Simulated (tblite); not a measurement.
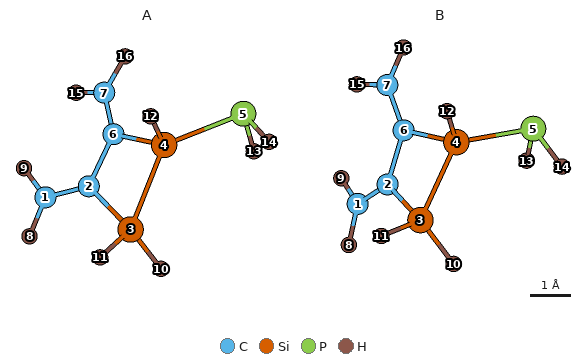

Two geometries of C$_{4}$H$_{9}$PSi$_{2}$, drawn at one scale. One is the start of a relaxation, the other its converged end. Style: ball-and-stick. Shown at a tilt.

Level of theory: GFN2-xTB geometry optimisation, gas phase in tblite. 

Question: Which geometry has the lower energy?

Answer: Structure A is the relaxed one. The atom that moves furthest after the best rigid fit is H9 (0.87 Å). By element the largest moves are H 0.87 Å, C 0.62 Å, P 0.48 Å, Si 0.39 Å. Among the contacts that change: Si3–Si4 2.197 → 2.354 Å, Si4–P5 2.182 → 2.247 Å, P5–H14 1.419 → 1.383 Å, P5–H13 1.413 → 1.384 Å. Among the angles between lasting bonds that change: P5–Si4–H12 113.2° → 103.8°, Si3–Si4–P5 119.8° → 127.9°, H10–Si3–H11 113.6° → 107.3°. Groups turn about C2–C6 by about 25°, Si4–C6 by about 20°. After 154 geometry steps the energy has fallen by 37.6 kJ/mol. The run took 1.3 s on 1 thread of Arm Neoverse V1, on a shared host.
